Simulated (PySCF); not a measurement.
# UCCSD(T)/6-31G(d) (spherical functions) run of PH2 (SMILES [PH2])

Aim: the vertical ionisation energy of PH2 at UCCSD(T)/6-31G* (spherical functions), from 2 runs. The job is set up through a Python script.

Program for the calculation: PySCF 2.14.0.

4 further runs of the same task are left out: 4 set aside as unsound or not needed.

### 1 Starting point

The species is PH2 (3 atoms), meant as a doublet with charge 0. SMILES: `[PH2]`. The coordinates come from a PBE0-D4/def2-TZVP relaxation.

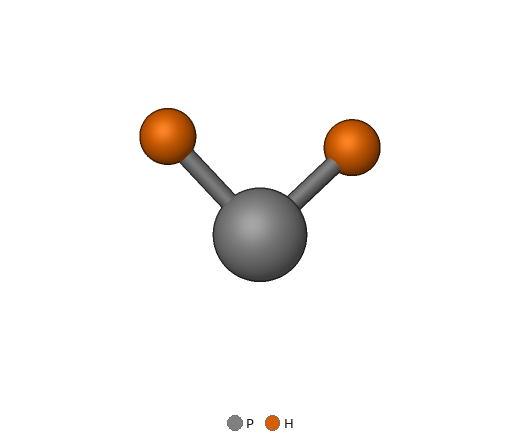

Viewed from a chosen angle; phosphorus grey, hydrogen orange.

### 2 A single-point energy at UCCSD(T)/6-31G(d) (spherical functions)

run.py reads:

```python
from pyscf import gto, cc

mol = gto.Mole()
mol.atom = [
    ('P', (0.525730, -0.309370, 0.258210)),
    ('H', (0.114640, 1.051490, 0.176750)),
    ('H', (-0.640370, -0.742120, -0.434970)),
]
mol.verbose = 3
mol.spin = 1
mol.basis = '6-31g*'
mol.max_memory = 1860
mol.build()

myscf = mol.UHF()
myscf.conv_tol = 1e-10
myscf.kernel()
if not myscf.converged:
    myscf = myscf.newton().run(myscf.mo_coeff, myscf.mo_occ)

mycc = cc.CCSD(myscf, frozen=5)
mycc.kernel()
e_t = mycc.ccsd_t()
e_tot = mycc.e_tot + e_t
print('E(%s) = %.9f' % ('CCSD(T)', e_tot))
```

Launch:

```bash
$ OMP_NUM_THREADS=1 python run.py
```

The log of the run:

```text
converged SCF energy = -341.847953940515  <S^2> = 0.76270131  2S+1 = 2.0126612
E(UCCSD) = -341.9572041964865  E_corr = -0.1092502559712616
UCCSD(T) correction = -0.00221932222861199
E(CCSD(T)) = -341.959423519
```

Run time: 1.1 s. Hardware: 1 thread of Arm Neoverse V1, shared host; peak memory 0.12 GiB.

### 3 The singlet cation at the same level

start.xyz reads:

```xyz
3

P      0.525730    -0.309370     0.258210
H      0.114640     1.051490     0.176750
H     -0.640370    -0.742120    -0.434970
```

job.py reads:

```python
from pyscf import gto, cc

mol = gto.M(
    atom='start.xyz',
    verbose=3,
    max_memory=1860,
    basis='6-31g*',
    charge=1,
)

hf = mol.RHF()
hf.conv_tol = 1e-10
hf.kernel()
if not hf.converged:
    hf = hf.newton().run(hf.mo_coeff, hf.mo_occ)

mycc = cc.CCSD(hf, frozen=5)
mycc.kernel()
e_t = mycc.ccsd_t()
e_final = mycc.e_tot + e_t
print('Final energy', e_final)
```

Launch:

```bash
$ OMP_NUM_THREADS=1 python job.py
```

The log of the run:

```text
converged SCF energy = -341.504491765349
E(CCSD) = -341.6115355858892  E_corr = -0.1070438205398614
CCSD(T) correction = -0.00204547356855665
Final energy -341.6135810594578
```

Wall time 0.91 s (1 thread of Arm Neoverse V1, shared host); peak memory 0.12 GiB.

### 4 Results

At UCCSD(T)/6-31G* (spherical functions), 5 core orbitals frozen:

```
                                                               quantity          value
                                              doublet PH2: total energy  -341.95942 Eh
                      doublet PH2: dipole moment (Hartree–Fock density)         0.80 D
doublet PH2: HOMO energy (Hartree–Fock orbitals) (highest over α and β)      -10.21 eV
 doublet PH2: LUMO energy (Hartree–Fock orbitals) (lowest over α and β)        1.10 eV
               doublet PH2: correlation energy (5 core orbitals frozen)     -111.5 mEh
                                            doublet PH2: (T) correction      -2.22 mEh
                         doublet PH2: ⟨S²⟩ of the reference determinant          0.763
                                             doublet PH2: T1 diagnostic          0.012
                                           singlet cation: total energy  -341.61358 Eh
                    singlet cation: HOMO energy (Hartree–Fock orbitals)      -19.85 eV
                    singlet cation: LUMO energy (Hartree–Fock orbitals)       -8.55 eV
                  singlet cation: HOMO–LUMO gap (Hartree–Fock orbitals)       11.30 eV
            singlet cation: correlation energy (5 core orbitals frozen)     -109.1 mEh
                                         singlet cation: (T) correction      -2.05 mEh
                                          singlet cation: T1 diagnostic          0.013
                     vertical ionisation energy (to the singlet cation)       9.411 eV
```

The vertical ionisation energy comes to 9.41 eV (217 kcal/mol). Only the singlet of the ionised species was computed; a triplet could lie lower. Mulliken charges (doublet PH2) of the mean-field density run from -0.04 on H2 to +0.08 on P1. The triples (doublet PH2) make up 2.0 % of the correlation energy. The triples (singlet cation) make up 1.9 % of the correlation energy.
